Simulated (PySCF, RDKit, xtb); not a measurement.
# CH2BBr: a search for the lowest isomer, part 4 of 4

Given the formula CH2BBr and nothing else, which arrangement of the atoms is the most stable in the gas at 298.15 K, and what are its properties?

xtb, the unnamed code and PySCF; isolated molecules.

## (13) Electronic excitations (TD-PBE0/def2-SVPD)

An in-house driver calls PySCF's response routines at TD-PBE0/def2-SVPD; it has no typed input.

Standard output:

```text
coarse grid: 22640 points
cycle   1  E = -2637.4930787010  dE = -7.843e-01  |g| = 4.409e-01  |ddm| = 3.078e+00
cycle   2  E = -2637.4081962227  dE =  8.488e-02  |g| = 6.729e-01  |ddm| = 1.130e+00
cycle   3  E = -2637.5453493294  dE = -1.372e-01  |g| = 5.766e-02  |ddm| = 7.928e-01
cycle   4  E = -2637.5464263541  dE = -1.077e-03  |g| = 2.274e-02  |ddm| = 1.128e-01
cycle   5  E = -2637.5465749892  dE = -1.486e-04  |g| = 8.137e-03  |ddm| = 3.715e-02
cycle   6  E = -2637.5465985150  dE = -2.353e-05  |g| = 1.756e-03  |ddm| = 1.258e-02
cycle   7  E = -2637.5465990439  dE = -5.289e-07  |g| = 4.134e-04  |ddm| = 1.749e-03
final grid: 46240 points
cycle   8  E = -2637.5465855874  dE =  3.791e-08  |g| = 5.542e-04  |ddm| = 1.988e-03
cycle   9  E = -2637.5465854245  dE =  1.629e-07  |g| = 9.238e-04  |ddm| = 1.614e-03
cycle  10  E = -2637.5465856798  dE = -2.553e-07  |g| = 3.966e-05  |ddm| = 1.018e-03
cycle  11  E = -2637.5465856800  dE = -1.914e-10  |g| = 6.635e-06  |ddm| = 4.084e-05
converged SCF energy = -2637.5465856800

Static polarisability (au): isotropic 50.654, principal 38.211 39.523 74.229

Singlet excitations
state   eV       nm        f      main configurations
  1   3.2144    385.7   0.00000   H->L 1.00
  2   5.2186    237.6   0.01794   H->L+1 0.98
  3   6.4693    191.7   0.02007   H->L+3 0.94
  4   6.6042    187.7   0.19978   H->L+2 0.79, H-1->L 0.13
  5   6.7604    183.4   0.00000   H-2->L 0.99
  6   7.0652    175.5   0.03321   H->L+5 0.94
  7   7.0842    175.0   0.00000   H->L+4 0.98
  8   7.2270    171.6   0.16072   H->L+6 0.53, H-1->L 0.42

Triplet excitations (Tamm-Dancoff, eV): 2.7965 4.2422 4.8197
```

Wall time 5.7 s (2 threads of Arm Neoverse N1, shared host); peak memory 0.32 GiB.

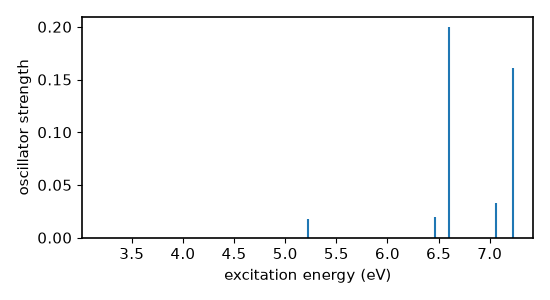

Vertical excitations as sticks.

The roots found:

```
excited state  energy (eV)  strength
            1        3.214    0.0000
            2        5.219    0.0179
            3        6.469    0.0201
            4        6.604    0.1998
            5        6.760    0.0000
            6        7.065    0.0332
            7        7.084    0.0000
            8        7.227    0.1607
```

## (14) NMR shieldings (GIAO PBE0/pcSseg-1)

An in-house driver calls PySCF's response routines at GIAO PBE0/pcSseg-1; it has no typed input.

Standard output:

```text
coarse grid: 22640 points
cycle   1  E = -2637.5500599831  dE = -9.036e-01  |g| = 8.320e-01  |ddm| = 2.224e+00
cycle   2  E = -2637.4582820864  dE =  9.178e-02  |g| = 8.116e-01  |ddm| = 9.307e-01
cycle   3  E = -2637.5963019013  dE = -1.380e-01  |g| = 2.572e-01  |ddm| = 8.012e-01
cycle   4  E = -2637.6160171668  dE = -1.972e-02  |g| = 4.343e-02  |ddm| = 2.231e-01
cycle   5  E = -2637.6162699287  dE = -2.528e-04  |g| = 1.445e-02  |ddm| = 3.998e-02
cycle   6  E = -2637.6163222211  dE = -5.229e-05  |g| = 2.737e-03  |ddm| = 1.678e-02
cycle   7  E = -2637.6163246693  dE = -2.448e-06  |g| = 7.324e-04  |ddm| = 3.012e-03
final grid: 46240 points
cycle   8  E = -2637.6163257917  dE =  2.859e-08  |g| = 7.835e-04  |ddm| = 1.283e-03
cycle   9  E = -2637.6163256588  dE =  1.329e-07  |g| = 1.009e-03  |ddm| = 1.376e-03
cycle  10  E = -2637.6163259469  dE = -2.881e-07  |g| = 1.628e-04  |ddm| = 8.571e-04
cycle  11  E = -2637.6163259520  dE = -5.039e-09  |g| = 1.790e-05  |ddm| = 1.326e-04
cycle  12  E = -2637.6163259521  dE = -9.641e-11  |g| = 3.494e-06  |ddm| = 1.777e-05
converged SCF energy = -2637.6163259521

GIAO shielding tensors (ppm)
atom      isotropic    diamagn.    paramagn.     s11        s22        s33       span
  0 C      141.390     259.963    -118.573     31.351    169.069    223.751    192.399
  1 B        8.956     201.327    -192.372    -42.156     17.193     51.830     93.986
  2 Br    2335.075    3123.751    -788.676   1878.914   2540.170   2586.140    707.225
  3 H       27.580      30.318      -2.738     25.249     26.114     31.377      6.129
  4 H       27.584      29.261      -1.677     25.239     26.116     31.396      6.157
```

Run time: 4.5 s. Hardware: 2 threads of Arm Neoverse N1, shared host; peak memory 0.29 GiB.

Isotropic shieldings (absolute, not shifts; non-relativistic, which misses 10 ppm and more beside bromine and heavier atoms):

```
atoms  shielding (ppm)
   C1            141.4
   B2              9.0
  Br3           2335.1
   H4            27.58
   H5            27.58
```

## (15) The cation at the same geometry (PBE0/def2-TZVPD)

job.py

```python
from pyscf import gto, dft

molecule = gto.Mole()
molecule.atom = '''
C    0.662576  -0.652154   0.378214
B    0.311231   0.556918  -0.197406
Br  -0.159928   2.173642  -0.968667
H    0.146075  -1.579266   0.139472
H    1.473043  -0.737861   1.098614
'''
molecule.spin = 1
molecule.basis = 'def2-tzvpd'
molecule.verbose = 3
molecule.charge = 1
molecule.max_memory = 3720
molecule.build()

mf = dft.UKS(molecule, xc='pbe0')
mf = mf.density_fit(auxbasis='def2-universal-jkfit')
mf.grids.level = 3
mf.max_cycle = 100
mf.conv_tol = 1e-09
mf.kernel()
if not mf.converged:
    mf = mf.newton().run(mf.mo_coeff, mf.mo_occ)
for _ in range(3):
    mo, _, stable, _ = mf.stability(return_status=True)
    if stable:
        break
    mf.kernel(mf.make_rdm1(mo, mf.mo_occ))

e_tot = mf.e_tot
print(f'total energy: {e_tot:.8f} hartree')
```

Started as:

```sh
$ OMP_NUM_THREADS=2 python job.py
```

Standard output:

```text
WARN: HOMO -0.27326990932244 >= LUMO -0.273269909322448

converged SCF energy = -2637.60207663597  <S^2> = 0.75385051  2S+1 = 2.0038468
<class 'pyscf.df.df_jk.DFUKS'> wavefunction is stable in the internal stability analysis
total energy: -2637.60207664 hartree
```

It took 3.1 min on 2 threads of Arm Neoverse N1, shared host; peak memory 0.61 GiB.

## (16) The anion at the same geometry (PBE0/def2-TZVPD)

geometry.xyz

```xyz
5
CH2BBr
C      0.662576    -0.652154     0.378214
B      0.311231     0.556918    -0.197406
Br    -0.159928     2.173642    -0.968667
H      0.146075    -1.579266     0.139472
H      1.473043    -0.737861     1.098614
```

run.py

```python
from pyscf import gto, dft

mol = gto.Mole()
mol.atom = 'geometry.xyz'
mol.spin = 1
mol.verbose = 3
mol.basis = 'def2-tzvpd'
mol.charge = -1
mol.max_memory = 3720
mol.build()

myscf = dft.UKS(mol)
myscf.xc = 'pbe0'
myscf = myscf.density_fit(auxbasis='def2-universal-jkfit')
myscf.grids.level = 3
myscf.conv_tol = 1e-09
myscf.max_cycle = 100
myscf.kernel()
if not myscf.converged:
    myscf = myscf.newton().run(myscf.mo_coeff, myscf.mo_occ)
for _ in range(3):
    mo, _, stable, _ = myscf.stability(return_status=True)
    if stable:
        break
    myscf.kernel(myscf.make_rdm1(mo, myscf.mo_occ))

e_tot = myscf.e_tot
print(f'total energy: {e_tot:.8f} hartree')
```

Started as:

```sh
$ OMP_NUM_THREADS=2 python run.py
```

Standard output:

```text
WARN: HOMO -0.0918942931687816 >= LUMO -0.0918942931687816

converged SCF energy = -2637.90693399824  <S^2> = 0.75971089  2S+1 = 2.0096874
<class 'pyscf.df.df_jk.DFUKS'> wavefunction has an internal instability
converged SCF energy = -2637.9102806099  <S^2> = 0.7545392  2S+1 = 2.0045341
<class 'pyscf.df.df_jk.DFUKS'> wavefunction is stable in the internal stability analysis
total energy: -2637.91028061 hartree
```

Wall time 4.1 min (2 threads of Arm Neoverse N1, shared host); peak memory 0.61 GiB.

## (17) The triplet at the same geometry (PBE0/def2-TZVPD)

mol.xyz

```xyz
5

C      0.662576    -0.652154     0.378214
B      0.311231     0.556918    -0.197406
Br    -0.159928     2.173642    -0.968667
H      0.146075    -1.579266     0.139472
H      1.473043    -0.737861     1.098614
```

job.py

```python
from pyscf import gto, dft

mol = gto.M(
    atom='mol.xyz',
    max_memory=3720,
    basis='def2-tzvpd',
    spin=2,
    verbose=3,
)

mf = dft.UKS(mol)
mf.xc = 'pbe0'
mf = mf.density_fit(auxbasis='def2-universal-jkfit')
mf.grids.level = 3
mf.max_cycle = 100
mf.conv_tol = 1e-09
mf.kernel()
if not mf.converged:
    mf = mf.newton().run(mf.mo_coeff, mf.mo_occ)
for _ in range(3):
    mo, _, stable, _ = mf.stability(return_status=True)
    if stable:
        break
    mf.kernel(mf.make_rdm1(mo, mf.mo_occ))

etot = mf.e_tot
print('E = %.10f Eh' % etot)
```

Started as:

```sh
$ OMP_NUM_THREADS=2 python job.py
```

Standard output:

```text
WARN: HOMO -0.0918942931687816 >= LUMO -0.273269909322448

WARN: HOMO -0.112679128682224 >= LUMO -0.127663823216313

WARN: HOMO -0.141091586410063 >= LUMO -0.163748287774759

WARN: HOMO -0.137800241370929 >= LUMO -0.152059903597046

WARN: HOMO -0.141343717649804 >= LUMO -0.151646285240897

WARN: HOMO -0.140774825204616 >= LUMO -0.151430765633105

WARN: HOMO -0.140979540227438 >= LUMO -0.151044687957835

WARN: HOMO -0.141057926830577 >= LUMO -0.151149998700369

WARN: HOMO -0.141030905664223 >= LUMO -0.151116256512125

WARN: HOMO -0.141034297828057 >= LUMO -0.151117374063308

WARN: HOMO -0.141033093834334 >= LUMO -0.151117162755241

WARN: HOMO -0.141033480550124 >= LUMO -0.151117695208494

converged SCF energy = -2637.8240045937  <S^2> = 2.0071466  2S+1 = 3.0047606
<class 'pyscf.df.df_jk.DFUKS'> wavefunction is stable in the internal stability analysis
E = -2637.8240045937 Eh
```

Run time: 2.6 min. Hardware: 2 threads of Arm Neoverse N1, shared host; peak memory 0.61 GiB.

## (18) Stability of the closed-shell solution (PBE0/def2-SVP)

run.py

```python
from pyscf import gto, dft

mol = gto.M(
    atom=[
    ('C', (0.662576, -0.652154, 0.378214)),
    ('B', (0.311231, 0.556918, -0.197406)),
    ('Br', (-0.159928, 2.173642, -0.968667)),
    ('H', (0.146075, -1.579266, 0.139472)),
    ('H', (1.473043, -0.737861, 1.098614)),
],
    max_memory=3720,
    verbose=3,
    basis='def2-svp',
    charge=0,
)

mf = dft.RKS(mol, xc='pbe0')
mf = mf.density_fit(auxbasis='def2-universal-jkfit')
mf.grids.level = 3
mf.max_cycle = 100
mf.kernel()
if not mf.converged:
    mf = mf.newton().run(mf.mo_coeff, mf.mo_occ)

etot = mf.e_tot
print('E(%s) = %.9f' % ('PBE0', etot))
mo_i, mo_e, stable_i, stable_e = mf.stability(internal=True, external=True, return_status=True)
print('stable: internal', stable_i, 'external', stable_e)
```

Started as:

```sh
$ OMP_NUM_THREADS=2 python run.py
```

Standard output:

```text
converged SCF energy = -2637.54092835153
E(PBE0) = -2637.540928352
<class 'pyscf.df.df_jk.DFRKS'> wavefunction is stable in the internal stability analysis
<class 'pyscf.df.df_jk.DFRKS'> wavefunction is stable in the real -> complex stability analysis
<class 'pyscf.df.df_jk.DFRKS'> wavefunction is stable in the RHF/RKS -> UHF/UKS stability analysis
stable: internal True external True
```

It took 30 s on 2 threads of Arm Neoverse N1, shared host; peak memory 0.4 GiB.

## (19) Outcome

The summary covers parts 1 to 4.

| quantity | value |
| --- | --- |
| lowest structure found | C=BBr, singlet |
| next finalist | B=CBr, singlet, 31.5 kcal/mol higher in G |
| share at equilibrium, among the finalists | 100.0 % |
| funnel | 23 starts, 8 minima at GFN2-xTB from these starts (11 with those found later), 8 screening runs, 3 relaxed, 3 ranked |
| lowest excitation (TD-PBE0/def2-SVPD) | 3.21 eV (f = 0.000) |
| strongest of the states computed, same level | 6.60 eV (f = 0.200) |
| lowest triplet excitation, same level, Tamm-Dancoff | 2.80 eV |

What this shows: The lowest structure found is `C=BBr`. The margin of 31.5 kcal/mol over the next finalist is beyond the usual error of the last level; it says nothing of structures that weren't ranked. r2SCAN-D4/def2-SVP, B3LYP/6-31G*, HF/def2-TZVP and MP2/def2-TZVP already put its bonding pattern lowest among the structures in one piece. Lowest found is not proven lowest: the search is finite, and each finalist counts with one conformer.
